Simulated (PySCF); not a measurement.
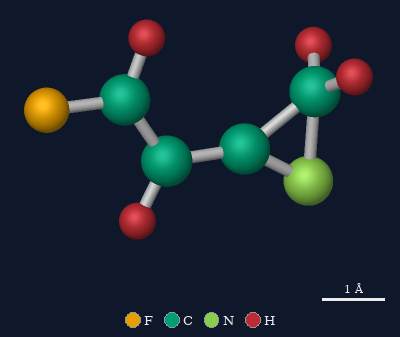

This is the input geometry for a relaxation of C4H4FN. Style: ball-and-stick. Shown at a tilt.

The start comes from GFN2-xTB. Its atoms were then displaced at random by about 0.01 Å.

Level of theory: PBE0-D3(BJ)/def2-SVP geometry optimisation, gas phase (PySCF).

```xyz
10

F     2.9488    0.3807    0.5425
C     1.5935    0.3784    0.5729
C     0.8682   -0.4309   -0.2153
C    -0.4918   -0.4307   -0.1527
N    -1.6011   -0.9299   -0.6089
C    -1.7250    0.1308    0.4587
H     1.2007    1.0791    1.2937
H     1.3860   -1.0956   -0.9074
H    -2.0377   -0.1961    1.4626
H    -2.0911    1.0933    0.1616
```

**What does the optimiser find from here?**

C4 moves most after the best rigid fit: 0.058 Å. Largest moves by element: C 0.058 Å, H 0.054 Å, N 0.042 Å, F 0.021 Å. Some distances before and after: C3–C4 1.361 → 1.432 Å, C4–N5 1.299 → 1.259 Å, F1–C2 1.356 → 1.316 Å, C4–C6 1.487 → 1.447 Å. Bond angles that change, for instance: C3–C4–N5 146.8° → 141.8°, C3–C4–C6 148.0° → 150.7°, N5–C4–C6 65.2° → 67.5°. The energy falls by 22.7 kJ/mol in 8 geometry steps. Cost: 28 s on 1 thread of Arm Neoverse V1, with other jobs on the host.

History of the run:

```
step  E − E(0), kJ/mol
   0              0.00
   1            -21.00
   2            -21.21
   3            -22.27
   4            -21.97
   5            -22.53
   6            -22.71
   7            -22.73
   8            -22.74
```

The structure at the end:

```xyz
10

F     2.9546    0.3880    0.5242
C     1.6393    0.3707    0.5689
C     0.9053   -0.4328   -0.2090
C    -0.5235   -0.3997   -0.1151
N    -1.5598   -0.9220   -0.6039
C    -1.7377    0.1303    0.4677
H     1.2167    1.0717    1.2962
H     1.3791   -1.1154   -0.9197
H    -2.0871   -0.2146    1.4503
H    -2.1365    1.1028    0.1483
```

After the run, drawn alike:

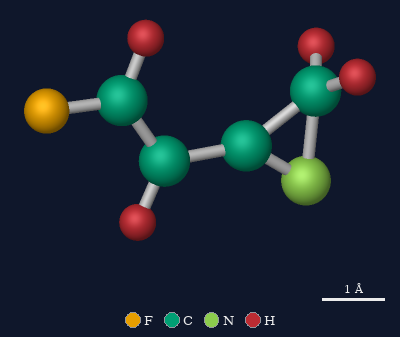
